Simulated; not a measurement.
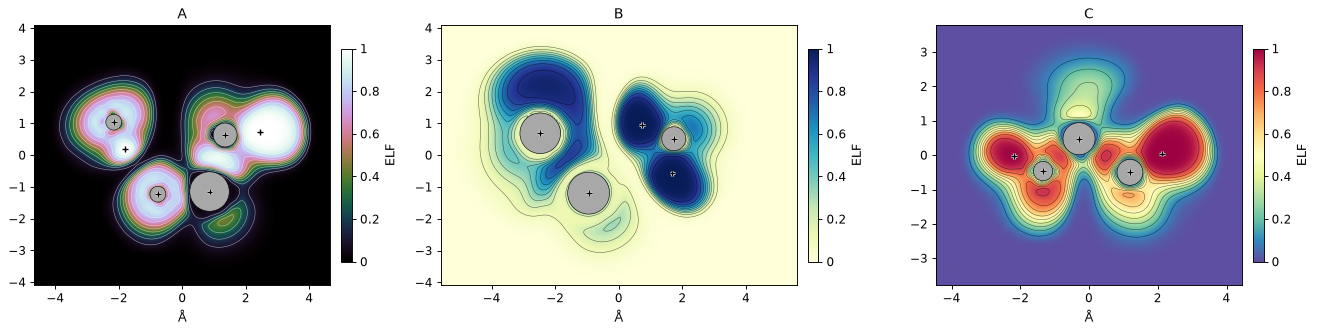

The electron localisation function of 3 systems, each on a plane through atoms (crosses mark nuclei in the plane; grey discs cover the cores).

Level of theory: RKS PBE0-D4/def2-TZVPP.

System 1: CH$_{7}$BO$_{2}$, the plane of atoms B1, O4 and H8. A transition-state structure; geometry: PBE0-D4/def2-TZVP.

```yaml
atoms:
  - { symbol: B, position_ang: [0.4648, 0.0609, -0.3117] }
  - { symbol: H, position_ang: [0.9191, -1.1446, -0.6899] }
  - { symbol: O, position_ang: [0.1087, 0.6645, -1.5330] }
  - { symbol: O, position_ang: [1.3325, 0.6521, 0.6263] }
  - { symbol: H, position_ang: [0.0450, -1.1310, -0.0942] }
  - { symbol: C, position_ang: [-0.9649, -0.4078, 0.6331] }
  - { symbol: H, position_ang: [-0.2764, 1.5320, -1.3899] }
  - { symbol: H, position_ang: [2.1601, 0.9110, 0.2171] }
  - { symbol: H, position_ang: [-1.8207, -0.7525, 0.0532] }
  - { symbol: H, position_ang: [-1.1366, 0.6227, 0.9532] }
  - { symbol: H, position_ang: [-0.8317, -1.0071, 1.5358] }
```

System 2: AsGaH$_{4}$···CH$_{4}$, the plane of atoms H5, C2 and H9. The product side of a reaction path; geometry: PBE0-D4/def2-TZVP.

```yaml
atoms:
  - { symbol: Ga, position_ang: [-1.0928, -0.4287, 0.5670] }
  - { symbol: C, position_ang: [0.8215, 1.6313, -0.9144] }
  - { symbol: H, position_ang: [-2.0421, -0.2973, -0.6760] }
  - { symbol: H, position_ang: [-1.1515, 0.6026, 1.7489] }
  - { symbol: H, position_ang: [1.1218, 0.6168, -0.6410] }
  - { symbol: As, position_ang: [0.4964, -2.2516, 0.6586] }
  - { symbol: H, position_ang: [1.5058, 2.3352, -0.4429] }
  - { symbol: H, position_ang: [0.8674, 1.7290, -1.9980] }
  - { symbol: H, position_ang: [-0.1948, 1.8541, -0.5830] }
  - { symbol: H, position_ang: [-0.5255, -3.2607, 0.1583] }
  - { symbol: H, position_ang: [0.1940, -2.5308, 2.1226] }
```

System 3: CH$_{5}$FSi···CH$_{4}$···HF, the plane of atoms C5, Si1 and F7. The product side of a reaction path; geometry: PBE0-D4/def2-TZVP; a saddle point, not a minimum.

| atom | x (Å) | y (Å) | z (Å) |
| --- | --- | --- | --- |
| Si | -0.8523 | 1.3865 | -0.7139 |
| C | 0.6881 | -2.2300 | -0.4509 |
| H | -1.4555 | 0.3952 | -1.6351 |
| H | -1.2735 | 2.7584 | -1.0851 |
| C | -1.1652 | 1.0014 | 1.0655 |
| H | 1.9099 | 0.8870 | 0.2593 |
| F | 0.7529 | 1.3300 | -0.9762 |
| H | 1.2661 | -1.6840 | 0.2944 |
| F | 2.3489 | 0.6363 | 1.0403 |
| H | 1.0938 | -3.2356 | -0.5576 |
| H | -0.3544 | -2.2975 | -0.1384 |
| H | 0.7485 | -1.7149 | -1.4096 |
| H | -2.2380 | 1.0498 | 1.2729 |
| H | -0.6586 | 1.7174 | 1.7162 |
| H | -0.8110 | 0.0000 | 1.3181 |

### Match each panel to its system.

Panel A is system 3, CH$_{5}$FSi···CH$_{4}$···HF: the plane holds Si, C, H and F. F7···H6 (1.75 Å): the ELF dips to about 0.10 between them (a closed-shell contact with the geometry of a hydrogen bond). Panel B is system 2, AsGaH$_{4}$···CH$_{4}$: the plane holds Ga, C, H and As. Ga1···H9 (2.71 Å): the ELF dips to about 0.05 between them. Panel C is system 1, CH$_{7}$BO$_{2}$: the plane holds B, O, C and H. B–O (1.41 Å): the ELF peaks at about 0.90 between the atoms, as expected for a shared but strongly polarised pair.

Time and hardware: 3 timed runs behind this (PBE0-D4/def2-TZVPP; inputs of 11 to 15 atoms) took 1.8 to 4.5 s of wall time each, on 4 to 8 threads of Arm Neoverse V1 or Intel Xeon at 2.5 GHz. Launch command of the longest: `dft run in.yaml --threads 8 --pin off --events-out ev --progress --plain --max-ram 19148MiB`. The hosts were shared, so the times are rough. The program was a development build.
